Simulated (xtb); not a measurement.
**CH9BNSi (charge −2): geometry relaxation (part 2 of 3)**

CH9BNSi, charge −2, multiplicity 2; GFN1-xTB (xtb 6.7.1). The run did not end well. The geometry is that of the parent species in another charge or spin state. The geometry comes from this level: GFN2-xTB. The run did not end well; see the last part.

Geometry of the input (Å):
```
B  0.1118  1.3361  -0.8135
N  -0.1509  0.0795  0.0876
C  0.4726  0.1840  1.3724
Si -0.5912  -1.4063  -0.5533
H  -0.4648  1.1994  -1.8732
H  -0.2999  2.3244  -0.2241
H  1.3184  1.4444  -1.0068
H  0.2293  -0.6671  2.0225
H  1.5701  0.2454  1.2951
H  0.1385  1.1062  1.8641
H  -1.7786  -1.3068  -1.4209
H  -0.9428  -2.3073  0.5846
H  0.3875  -2.2318  -1.3343
```

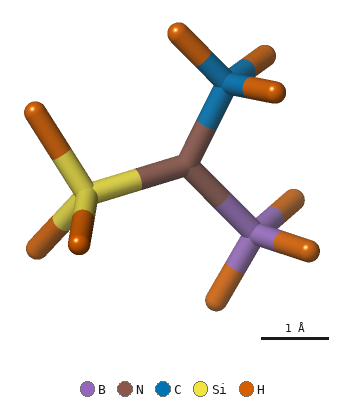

Fig. 1: The starting structure (stick view, seen at a tilt).

Log, continued:
```
 167   -228.0553429 -0.886657E-05  0.195E-01    0.99       1.0  T
 168   -228.0553684 -0.255143E-04  0.132E-01    0.99       1.0  T
 169   -228.0553802 -0.118383E-04  0.833E-02    1.00       1.0  T
 170   -228.0553480  0.321918E-04  0.591E-02    1.01       1.0  T
 171   -228.0553561 -0.804228E-05  0.502E-02    1.01       1.0  T
 172   -228.0553564 -0.331704E-06  0.476E-02    1.02       1.0  T
 173   -228.0553762 -0.197645E-04  0.389E-02    1.02       1.0  T
 174   -228.0553804 -0.425926E-05  0.357E-02    1.02       1.0  T
 175   -228.0553952 -0.147461E-04  0.278E-02    1.02       1.0  T
 176   -228.0553972 -0.196966E-05  0.257E-02    1.02       1.1  T
 177   -228.0554028 -0.568548E-05  0.221E-02    1.02       1.3  T
 178   -228.0554038 -0.908202E-06  0.156E-02    1.02       1.8  T
 179   -228.0554040 -0.219536E-06  0.769E-03    1.02       3.6  T
 180   -228.0554041 -0.158333E-06  0.272E-03    1.02      10.2  T
 181   -228.0554041 -0.125667E-07  0.591E-04    1.02      46.9  T
 182   -228.0554041  0.185727E-08  0.621E-04    1.02      44.7  T
 183   -228.0554042 -0.655473E-08  0.214E-04    1.02     129.9  T
 184   -228.0554042 -0.115676E-08  0.392E-05    1.02     708.4  T
 185   -228.0554042  0.218847E-11  0.294E-05    1.02     943.6  T

   *** convergence criteria satisfied after 185 iterations ***

         #    Occupation            Energy/Eh            Energy/eV
      -------------------------------------------------------------
         1        2.0000          -56.9440725           -1549.5271
       ...           ...                  ...                  ...
         8        2.0000          -40.9261838           -1113.6581
         9        2.0000          -40.7532360           -1108.9520
        10        2.0000           -1.0804049             -29.3993
        11        2.0000           -1.0555904             -28.7241
        12        2.0000           -0.9816922             -26.7132
        13        1.8809           -0.9494869             -25.8369
        14        1.1191           -0.9456845             -25.7334 (HOMO)
        15                         -0.9083056             -24.7163 (LUMO)
        16                         -0.8548482             -23.2616
        17                         -0.5928862             -16.1333
        18                         -0.5762753             -15.6812
        19                         -0.5283587             -14.3774
       ...                                ...                  ...
        39                         17.8951460             486.9517
      -------------------------------------------------------------
                  HL-Gap            0.0373789 Eh            1.0171 eV
             Fermi-level           -0.9372860 Eh          -25.5049 eV

 SCC (total)                   0 d,  0 h,  0 min,  0.103 sec
 SCC setup                      ...        0 min,  0.000 sec (  0.095%)
 Dispersion                     ...        0 min,  0.000 sec (  0.048%)
 classical contributions        ...        0 min,  0.000 sec (  0.021%)
 integral evaluation            ...        0 min,  0.003 sec (  2.836%)
 iterations                     ...        0 min,  0.094 sec ( 91.431%)
 molecular gradient             ...        0 min,  0.006 sec (  5.384%)
 printout                       ...        0 min,  0.000 sec (  0.167%)

         :::::::::::::::::::::::::::::::::::::::::::::::::::::
         ::                     SUMMARY                     ::
         :::::::::::::::::::::::::::::::::::::::::::::::::::::
         :: total energy            -227.922752908894 Eh    ::
         :: gradient norm             73.926067281152 Eh/a0 ::
         :: HOMO-LUMO gap              1.017131136517 eV    ::
         ::.................................................::
         :: SCC energy              -228.055404153471 Eh    ::
         :: -> electrostatic        -225.686602884524 Eh    ::
         :: repulsion energy           0.136868494439 Eh    ::
         :: dispersion energy         -0.004217249862 Eh    ::
         :: halogen bond corr.         0.000000000000 Eh    ::
         :: add. restraining           0.000000000000 Eh    ::
         :: total charge              -1.999999999948 e     ::
         :::::::::::::::::::::::::::::::::::::::::::::::::::::

      -----------------------------------------------------------
     |                   =====================                   |
     |                        A N C O P T                        |
     |                   =====================                   |
     |               Approximate Normal Coordinate               |
     |                Rational Function Optimizer                |
      -----------------------------------------------------------
      -----------------------------------------------------------
     |                   =====================                   |
     |                        A N C O P T                        |
     |                   =====================                   |
     |               Approximate Normal Coordinate               |
     |                Rational Function Optimizer                |
      -----------------------------------------------------------

          ...................................................
          :                      SETUP                      :
          :.................................................:
          :   optimization level            normal          :
          :   max. optcycles                   200          :
          :   ANC micro-cycles                  20          :
          :   degrees of freedom                33          :
          :.................................................:
          :   RF solver                   davidson          :
          :   write xtbopt.log                true          :
          :   linear?                        false          :
          :   energy convergence         0.5000000E-05 Eh   :
          :   grad. convergence          0.1000000E-02 Eh/α :
          :   maxmium RF displ.          1.0000000          :
          :   Hlow (freq-cutoff)         0.1000000E-01      :
          :   Hmax (freq-cutoff)         5.0000000          :
          :   S6 in model hess.         20.0000000          :
          ...................................................

generating ANC from exact Hessian ...
Using Lindh-Hessian (1995)
 Shifting diagonal of input Hessian by    7.9054908040271585E-003
 Lowest  eigenvalues of input Hessian
    0.000000    0.000000    0.000000    0.000000    0.000000    0.000000
    0.010000    0.010807    0.015618    0.015958    0.018120    0.020306
    0.025591    0.027112    0.030133    0.035352    0.035719    0.045460
 Highest eigenvalues
    0.728857    0.783838    1.078394    1.110241    1.325557    1.646490

........................................................................
.............................. CYCLE    1 ..............................
........................................................................

 iter      E             dE          RMSdq      gap      omega  full diag
   1   -228.0554042 -0.228055E+03  0.663E-06    1.02       0.0  T
   2   -228.0554042  0.118149E-09  0.585E-05    1.02     474.4  T
   3   -228.0554042 -0.118462E-09  0.759E-06    1.02    3656.1  T
     SCC iter.                  ...        0 min,  0.001 sec
     gradient                   ...        0 min,  0.006 sec
 * total energy  :  -227.9227529 Eh     change       -0.2239631E-10 Eh
   gradient norm :    73.9260357 Eh/α   predicted     0.0000000E+00 (-100.00%)
   displ. norm   :     0.9968367 α      lambda       -0.7369070E+02
   maximum displ.:     0.5868511 α      in ANC's #23, #22, #33, ...

........................................................................
.............................. CYCLE    2 ..............................
........................................................................

 iter      E             dE          RMSdq      gap      omega  full diag
   1   -345.5256543 -0.345526E+03  0.601E+00    1.21       0.0  T
   2   -345.4694326  0.562216E-01  0.479E+00    1.76       1.0  T
   3   -345.5479811 -0.785484E-01  0.328E+00    1.83       1.0  T
   4   -345.6638708 -0.115890E+00  0.136E+00    2.42       1.0  T
   5   -345.6889385 -0.250677E-01  0.909E-01    2.48       1.0  T
   6   -345.6161799  0.727586E-01  0.189E+00    2.20       1.0  T
   7   -345.6918715 -0.756916E-01  0.732E-01    2.51       1.0  T
   8   -345.7085109 -0.166394E-01  0.479E-02    2.54       1.0  T
   9   -345.7076907  0.820271E-03  0.166E-01    2.54       1.0  T
  10   -345.7062875  0.140315E-02  0.277E-01    2.55       1.0  T
  11   -345.7084856 -0.219806E-02  0.528E-02    2.54       1.0  T
  12   -345.7084956 -0.100482E-04  0.488E-02    2.54       1.0  T
  13   -345.7085580 -0.623340E-04  0.165E-02    2.54       1.7  T
  14   -345.7085661 -0.811008E-05  0.146E-03    2.54      19.0  T
  15   -345.7085660  0.807511E-07  0.200E-03    2.54      13.9  T
  16   -345.7085661 -0.698197E-07  0.127E-03    2.54      21.9  T
  17   -345.7085661 -0.470426E-07  0.109E-04    2.54     254.1  T
  18   -345.7085661 -0.201851E-09  0.665E-05    2.54     416.8  T
     SCC iter.                  ...        0 min,  0.004 sec
     gradient                   ...        0 min,  0.006 sec
 * total energy  :  -345.3201069 Eh     change       -0.1173974E+03 Eh
   gradient norm :   175.3567482 Eh/α   predicted    -0.7345796E+02 ( -37.43%)
   displ. norm   :     0.9985023 α      lambda       -0.1750933E+03
   maximum displ.:     0.5856473 α      in ANC's #23, #22, #33, ...

........................................................................
.............................. CYCLE    3 ..............................
........................................................................

 iter      E             dE          RMSdq      gap      omega  full diag
   1   -567.0543384 -0.567054E+03  0.834E+00    2.02       0.0  T
   2   -567.0537851  0.553288E-03  0.588E+00    1.85       1.0  T
   3   -566.8488059  0.204979E+00  0.496E+00    2.58       1.0  T
   4   -567.2609435 -0.412138E+00  0.102E+00    2.42       1.0  T
   5   -567.2826441 -0.217005E-01  0.370E-01    2.33       1.0  T
   6   -567.2797539  0.289021E-02  0.441E-01    2.29       1.0  T
   7   -567.2842076 -0.445372E-02  0.621E-02    2.31       1.0  T
   8   -567.2843222 -0.114564E-03  0.772E-03    2.32       3.6  T
   9   -567.2843225 -0.380524E-06  0.226E-03    2.32      12.3  T
  10   -567.2843224  0.113994E-06  0.365E-03    2.32       7.6  T
  11   -567.2843227 -0.288068E-06  0.315E-04    2.32      88.0  T
  12   -567.2843227 -0.110629E-08  0.936E-05    2.32     296.4  T
  13   -567.2843227 -0.167461E-09  0.230E-05    2.32    1204.7  T
     SCC iter.                  ...        0 min,  0.003 sec
     gradient                   ...        0 min,  0.006 sec
 * total energy  :  -564.9197142 Eh     change       -0.2195996E+03 Eh
   gradient norm :   221.6613767 Eh/α   predicted    -0.1748313E+03 ( -20.39%)
   displ. norm   :     0.9989631 α      lambda       -0.2214310E+03
   maximum displ.:     0.5679022 α      in ANC's #23, #22, #33, ...

........................................................................
.............................. CYCLE    4 ..............................
........................................................................

 iter      E             dE          RMSdq      gap      omega  full diag
   1   -699.0864250 -0.699086E+03  0.548E+00    3.08       0.0  T
   2   -699.1100874 -0.236624E-01  0.328E+00    2.59       1.0  T
   3   -699.0393644  0.707229E-01  0.183E+00    2.41       1.0  T
   4   -699.1116477 -0.722832E-01  0.626E-01    2.31       1.0  T
   5   -699.1210186 -0.937094E-02  0.878E-02    2.34       1.0  T
   6   -699.1210304 -0.117703E-04  0.200E-02    2.36       1.4  T
   7   -699.1210379 -0.751621E-05  0.359E-03    2.36       7.7  T
   8   -699.1210379 -0.516947E-07  0.414E-04    2.36      67.1  T
   9   -699.1210379 -0.379464E-08  0.266E-04    2.36     104.1  T
  10   -699.1210379 -0.744421E-09  0.641E-05    2.36     433.0  T
  11   -699.1210379 -0.543423E-10  0.913E-06    2.36    3036.3  T
     SCC iter.                  ...        0 min,  0.002 sec
     gradient                   ...        0 min,  0.006 sec
 * total energy  :  -686.0704572 Eh     change       -0.1211507E+03 Eh
   gradient norm :   161.6853790 Eh/α   predicted    -0.2212015E+03 (  82.58%)
   displ. norm   :     0.9019570 α      lambda       -0.1232798E+03
   maximum displ.:     0.4823400 α      in ANC's #33, #29, #28, ...

........................................................................
.............................. CYCLE    5 ..............................
........................................................................
```

Timing: the xtb run behind this (13 atoms in its input) lasted 0.25 s of wall time on one thread of AMD EPYC 7R43 (Zen 3). Command: `xtb coord --ohess --gfn1 --chrg -2 --uhf 1 --json --norestart > xtb.out 2> xtb.err`. The host was shared, so the time is rough.
